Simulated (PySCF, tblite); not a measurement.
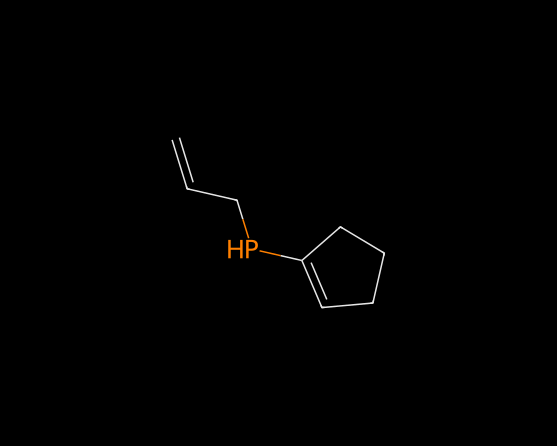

A structural formula.

**Transcribe the drawing into SMILES.**

C=CCPC1=CCCC1

**What is the molecular formula?**

C8H13P.

**An optimisation with GFN2-xTB gave a structure of which point group?**

C1. Other conformers may differ.

The parts below concern this one geometry. Atoms keep their numbers from picture to picture. The computed structure is the end point of a GFN2-xTB optimisation. A GFN2-xTB frequency run at this geometry shows a minimum.

Shape

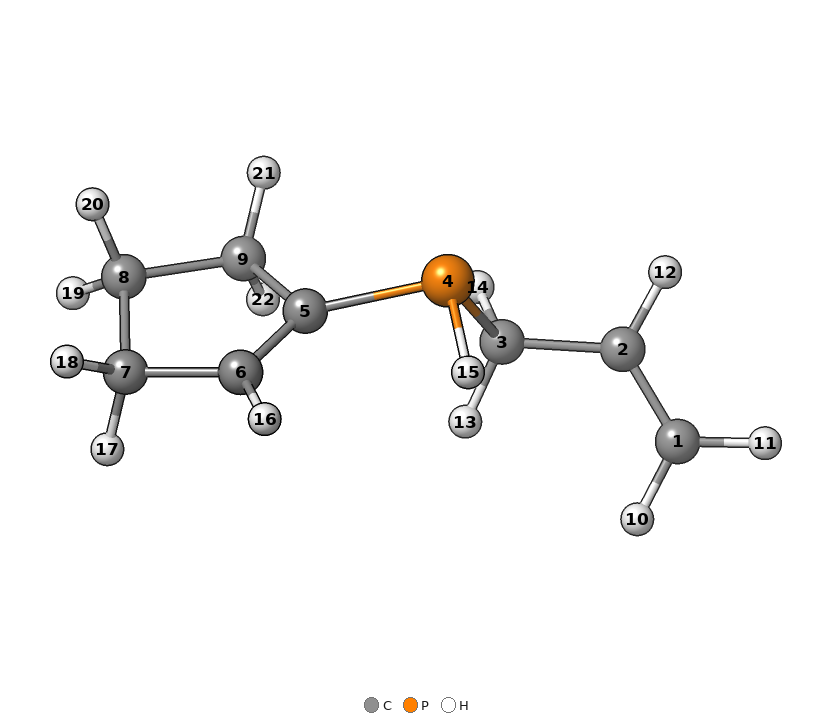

A GFN2-xTB frequency run at this geometry shows a minimum.

Which atoms are bonded, and how long are the bonds? Leave out bonds to hydrogen.

```csv
bond,length (Å),order
C1–C2,1.321,double
C2–C3,1.488,single
C3–P4,1.881,single
P4–C5,1.814,single
C5–C6,1.329,double
C5–C9,1.508,single
C6–C7,1.499,single
C7–C8,1.538,single
C8–C9,1.536,single
```

NMR shielding

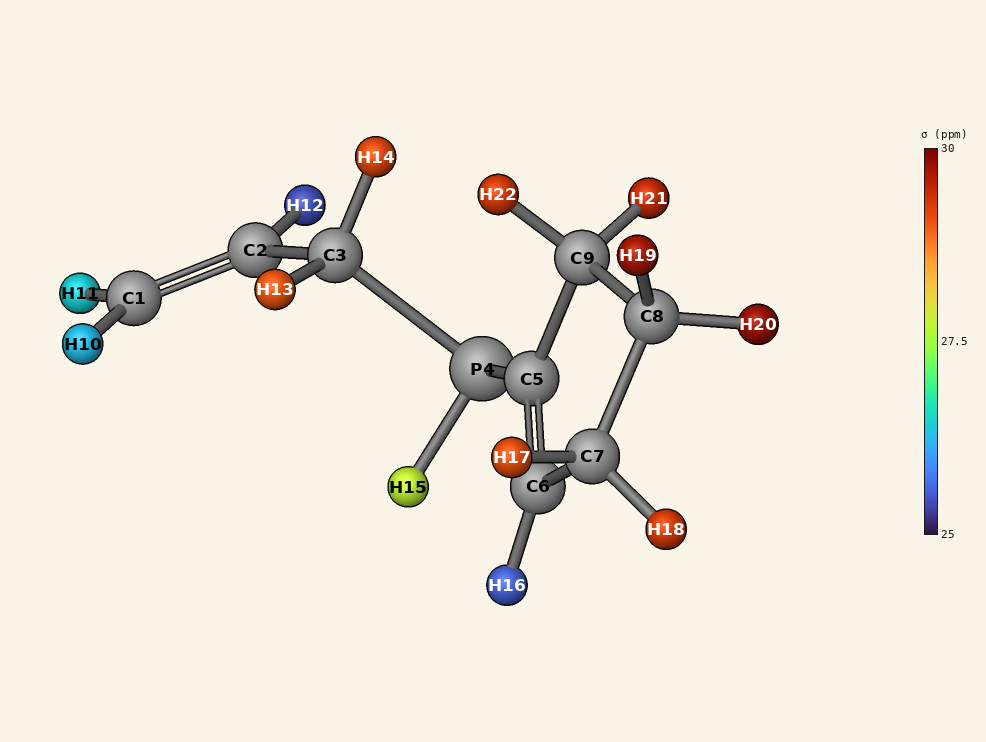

Atoms are coloured by their isotropic NMR shieldings (H only, the others grey). A GFN2-xTB frequency run at this geometry shows a minimum. Method: GIAO PBE0/pcSseg-1 NMR shielding, non-relativistic, gas phase (PySCF 2.14.0).

**Which H atom is the most shielded (lowest chemical shift)?**

H20 (29.78 ppm).

**Which H atom is the least shielded (highest chemical shift)?**

H12 (25.45 ppm).

**How wide is the range of H shifts?**

4.33 ppm.

List the isotropic NMR shieldings of the H atoms.

```csv
atom,σ (ppm)
H10,26.27
H11,26.43
H12,25.45
H13,29.03
H14,29.14
H15,27.72
H16,25.58
H17,29.06
H18,29.26
H19,29.67
H20,29.78
H21,29.42
H22,29.26
```

Ring current

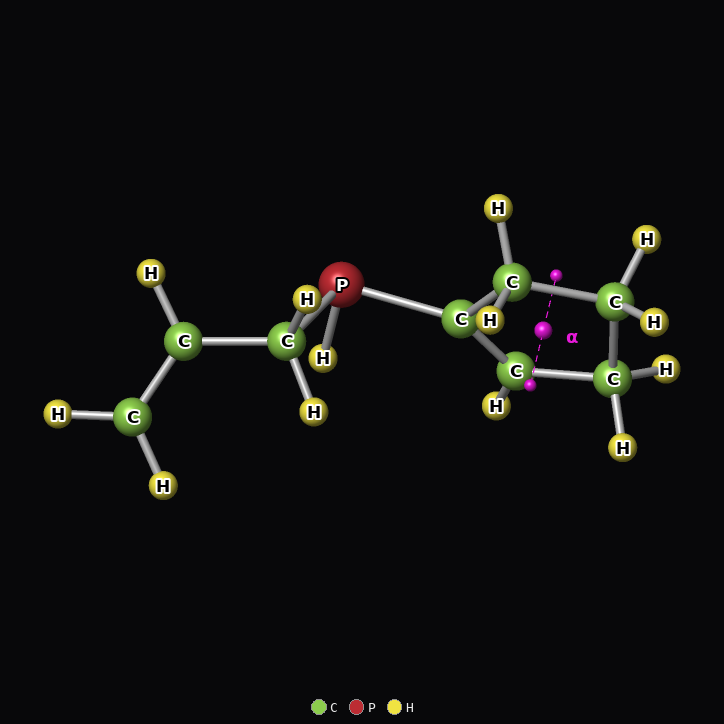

The small points mark where nucleus-independent chemical shifts (NICS) were computed: at the centre of each lettered ring and 1 Å above and below it. A GFN2-xTB frequency run at this geometry shows a minimum. Level of theory: GIAO PBE0/pcSseg-1 NMR shielding, non-relativistic, gas phase (PySCF 2.14.0).

Give NICS(0), NICS(1) and the out-of-plane component NICS(1)zz for each ring (means of the two sides).

| ring | members | NICS(0) | NICS(1) | NICS(1)zz |
| --- | --- | --- | --- | --- |
| α | C5 | −2.2 | −3.2 | −2.7 |

Values in ppm.

**What do the values say about the ring currents?**

Ring α: weak, as in a non-aromatic ring. NICS is one index among several.

Electronic properties

A GFN2-xTB frequency run at this geometry shows a minimum. Level of theory: PBE0/pcSseg-1, gas phase (PySCF 2.14.0).

**Give the HOMO energy (Kohn–Sham orbital) at this level.**

−6.35 eV.

**Give the dipole moment at this level.**

1.36 D.

**Give the HOMO–LUMO gap at this level.**

6.40 eV.

The geometry is semi-empirical. Around P such bond lengths and angles can be off by a tenth of an ångström or more and by several degrees, and values that hang on the shape move with them.

Wall times with 22 atoms in the input: PBE0/pcSseg-1 NMR shielding in PySCF, 45 s, on one thread of Arm Neoverse V1. The hosts were shared with other jobs.
